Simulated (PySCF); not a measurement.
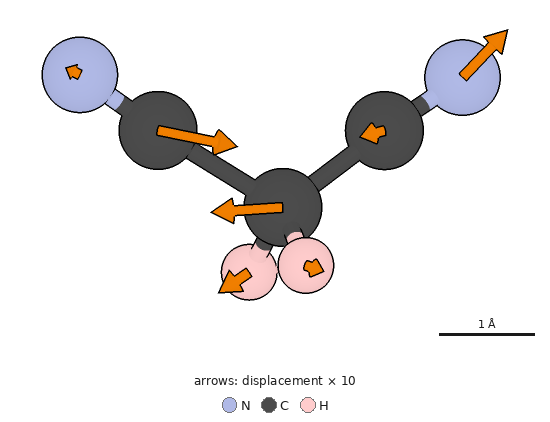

A relaxation of C$_{3}$H$_{2}$N$_{2}$. The starting structure is drawn; orange arrows show the displacements, magnified 10 times. The two geometries are superimposed by the best rigid fit.

A ball-and-stick model, seen at a tilt.

The start comes from MMFF94s. Its atoms were then displaced at random by about 0.03 Å.

Theory: PBE0-D3(BJ)/def2-SVP geometry optimisation, gas phase (PySCF 2.14.0, density-fitted response routines). 

**What happened in the run?**

The energy falls by 176.5 kJ/mol in 8 geometry steps. A C atom moves most after the best rigid fit: 0.090 Å. Largest moves by element: C 0.090 Å, N 0.071 Å, H 0.041 Å. Near-neighbour distances that change, for instance: C–C 1.607 → 1.461 Å, C–N 1.056 → 1.155 Å, C–C 1.425 → 1.461 Å, C–H 1.077 → 1.103 Å. Bond angles that change, for instance: C–C–H 115.0° → 109.1°, C–C–H 104.4° → 109.1°, C–C–N 176.3° → 178.7°.

Time and hardware: the PBE0-D3(BJ)/def2-SVP geometry optimisation behind this (7 atoms in its input) needed 14 s (wall time) on one thread of Intel Xeon Platinum 8488C, with a peak memory of 0.32 GiB. The host was shared with other jobs.
